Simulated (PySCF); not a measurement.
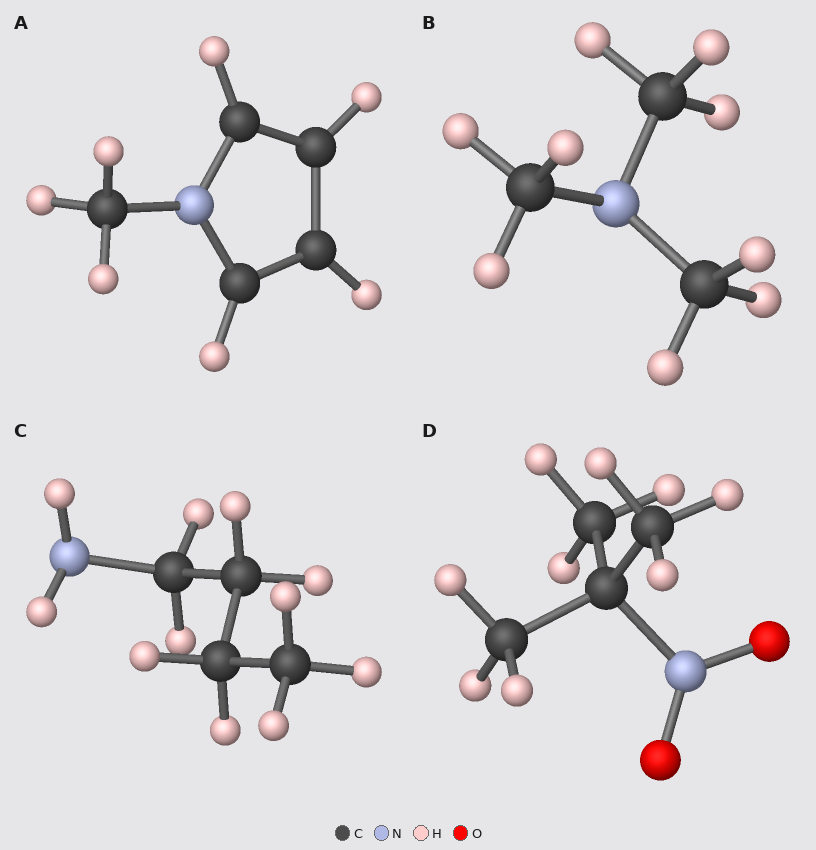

Source: calculation with PySCF.

```xyz
16
charge 0, multiplicity 1
C     2.1804    0.0157    0.4553
C     0.6732    0.0424    0.6408
C    -0.0840   -0.4370   -0.5864
C    -1.5999   -0.4491   -0.4183
N    -2.2423    0.8367   -0.2028
H     2.4838    0.6497   -0.3826
H     2.5328   -0.9976    0.2437
H     2.7028    0.3706    1.3465
H     0.3600    1.0622    0.8911
H     0.3958   -0.5817    1.4989
H     0.2503   -1.4505   -0.8414
H     0.1769    0.1947   -1.4458
H    -2.0548   -0.9045   -1.3035
H    -1.8643   -1.0978    0.4243
H    -1.9081    1.2676    0.6498
H    -2.0220    1.4735   -0.9596
```

Question: Which panel shows the molecule in this file?

Answer: C. The file holds C4H11N, `CCCCN`.

Timing: 4 timed runs behind this (inputs of 13 to 16 atoms) took 26 to 57 s of wall time each, on one thread of Arm Neoverse V1 or Arm Neoverse V2. The hosts were shared, so the times are rough.
